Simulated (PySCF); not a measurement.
System: C4H11ClSi2.

Input

```
{"job": {"kind": "uv", "xc": "wB97X-D", "basis": "def2-SVPD", "ip": true}, "charge": 0, "multiplicity": 1}
C      2.015826     1.295110    -0.049693
Si     1.364043    -0.457883     0.108815
C     -0.014836    -0.619030     1.414899
Si    -1.252026    -0.656571    -0.018736
C     -2.067119     1.038040    -0.246660
Cl    -3.049807     1.428171     1.201500
C      0.142416    -0.917363    -1.285936
H      2.573099     1.589866     0.853045
H      1.187110     2.008242    -0.181917
H      2.688399     1.390630    -0.916194
H      2.501955    -1.417728     0.276766
H     -0.143069     0.190666     2.148562
H      0.026844    -1.576841     1.958369
H     -2.327779    -1.693666     0.032714
H     -1.318355     1.835288    -0.365711
H     -2.730280     1.063823    -1.124007
H      0.233481    -1.975216    -1.583690
H      0.144946    -0.302970    -2.198732
```

Launched as:

```sh
OMP_NUM_THREADS=1 python probes_run.py task.json out
```

Geometry: PBE0-D3(BJ)/def2-SVP.

Theory: wB97X-D/def2-SVPD, SCF density, gas phase (PySCF).

**What can the converged electron density and electron localisation function tell about the bonding?**

C–Si (1.88 Å): ρ at the midpoint is about 0.96 e/Å³; the ELF peaks at about 0.95 between the atoms; a shared electron pair.
C–H (1.10 Å): ρ at the midpoint is about 1.8 e/Å³; the ELF climbs to about 1 towards the hydrogen, as it does in any bond to H: a covalent bond by its length.
Si–H (1.50 Å): ρ at the midpoint is about 0.77 e/Å³; the ELF climbs to about 1 towards the hydrogen.

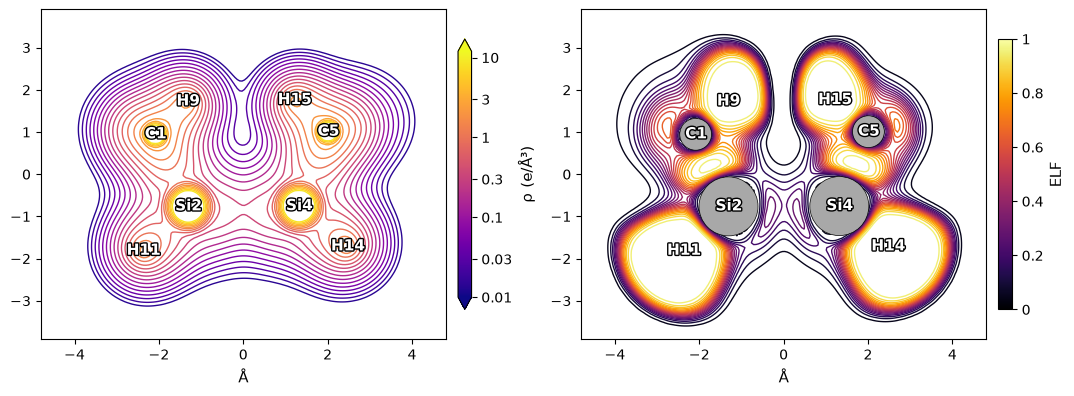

Computed electron density and electron localisation function on the plane of atoms Si2, C1 and H9, in this order. Grey discs cover the atomic cores in the ELF map. 

Cost: the TDDFT wB97X-D/def2-SVPD run behind this (18 atoms in its input) took 5.3 min on one thread of Arm Neoverse V2, with a peak memory of 1.3 GiB. The host was shared with other jobs, which can slow a run.
